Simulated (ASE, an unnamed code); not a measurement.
The Lowdin charge (valence less population) computed for TiO2(101) slab with HCOO.

Method: Kohn-Sham DFT, PBE+D3(BJ), PAW (set soft_2), plane waves (unnamed code). Run with cutoff 420 eV, 1×1×1 k-mesh, Gaussian occupations, smearing width 0.025 eV, threads 4, repeats 1×1×1. This run has no spin polarisation, although Ti can carry a moment. One k-point samples the zone, so gaps and level spacings can miss the band edges. The program's warnings: xc potential rough in thin density. The main run has no spin polarisation, so moments on Ti can't form in it, and no Hubbard term. Only the Γ point is sampled in the main run, in a cell whose shortest periodic width is 10 Å, which is coarse for a cell with partly filled levels.

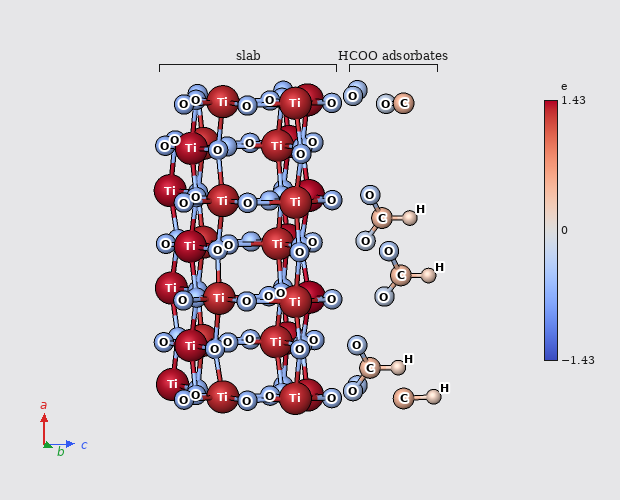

Atoms coloured by Lowdin charge (valence less population). Bonds to atoms that aren't drawn are left out. Some periodic images of atoms are drawn too.

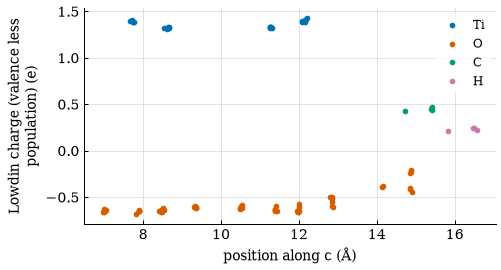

Lowdin charge (valence less population) along the cell.

Q: What are the main numbers here, and why do they look so?

Electrons move towards the most electronegative element, O, which turns negative. Of the Lowdin charge (valence less population) by atom, the largest in size is 1.43 e, on Ti40; means by element: Ti 1.36, O -0.58, C 0.45, H 0.23.

Measured cost of this study's runs, whether or not they are used above (Ti6HCO14, 88 atoms), on shared hosts:

| program | run | level | k-mesh | cutoff | hardware | runs | wall time |
| --- | --- | --- | --- | --- | --- | --- | --- |
| ASE | building the cell | – | – | – | 1 thread of Intel Xeon at 2.80GHz (Skylake/Cascade Lake) | 1 | 0.84 s |
| unnamed code | SCF and DOS | PBE+D3(BJ) | 1×1×1 | 420 eV | 4 threads of Intel Xeon Platinum 8375C at 2.90GHz (Ice Lake) | 3 | 77 s to 2.6 min each |
| unnamed code | SCF and DOS | PBE+D3(BJ) | 2×2×1 | 420 eV | 4 threads of Intel Xeon Platinum 8375C at 2.90GHz (Ice Lake) | 1 | 7 min |
| unnamed code | SCF and DOS | r2SCAN+D3(BJ) | 1×1×1 | 500 eV | 4 threads of Intel Xeon Platinum 8375C at 2.90GHz (Ice Lake) | 1 | 4.9 min |
| unnamed code | SCF and DOS (altered settings) | PBE+D3(BJ) | 1×1×1 | 250 eV | 4 threads of Intel Xeon Platinum 8375C at 2.90GHz (Ice Lake) | 1 | 43 s |

[Hosts, paths, dates, database ids (printed as entryN), source tags and the programs' standing remarks are cut or masked in the printed files.]
